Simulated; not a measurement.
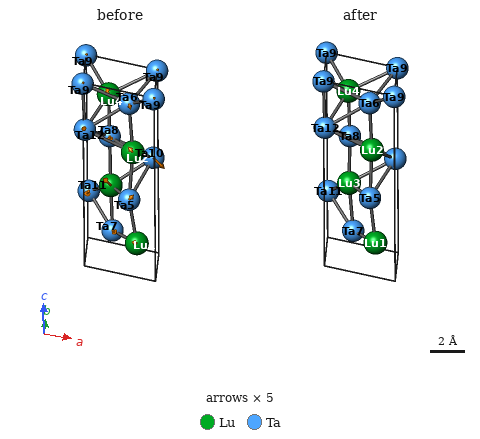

The structure of solid LuTa2 (a generated structure, set up in P1) (coarse preliminary run) before (left) and after (right) a relaxation, at one scale. The orange arrows give the displacements (the part carried along by the change of the cell is left out), magnified 5 times.

A ball-and-stick model of the cell of the calculation, reduced to other axes, seen from a free direction. Lengths and directions refer to the drawn axes.

Level of theory: DFT PBE, scalar-relativistic, plane waves, PAW. (plane-wave cutoff 420 eV; k-point mesh 6 × 6 × 2; occupations gaussian; smearing width 0.2 eV; no spin polarisation; cell and atoms relaxed; force threshold 0.025 eV/Å; at most 60 steps)

Summarise the run.

The run was cut off at its time limit before the relaxation converged, so the last structure is only a point on the way. Over 1 geometry step the energy falls by 91.6 meV per atom. Largest force component: 2 eV/Å at the start, 0.58 eV/Å at the end. The pressure goes from 2.38 to −0.56 GPa. The largest move relative to the cell is that of Ta10, 0.19 Å roughly along [3 1 −1]. By element the largest moves are Ta 0.19 Å, Lu 0.19 Å. The volume changes by +0.9 %, with a 4.897 → 4.892 Å (−0.1 %), b 4.999 → 5.028 Å (+0.6 %), c 11.552 → 11.668 Å (+1.0 %), α 91.2° → 91.1°, β 90.5° → 90.3°, γ 118.9° → 119.5°. Among the contacts that change: Lu3–Ta10 3.629 → 3.321 Å, Lu3–Ta11 2.828 → 3.084 Å, Lu3–Ta7 2.835 → 3.065 Å, Ta10–Ta12 2.593 → 2.791 Å. The space group stays P1 (No. 1).

The PBE cell relaxation behind this (12 atoms in its input) was stopped at its time limit after 9.7 min of wall time on one thread of Arm Neoverse V2, with a peak memory of 1.1 GiB. Command: `dft run input.yaml --threads 1 --pin off --max-ram 2560MiB --backend cpu --events-out ev --progress --plain --runs-dir out`. The host was shared, and the program was a development build.
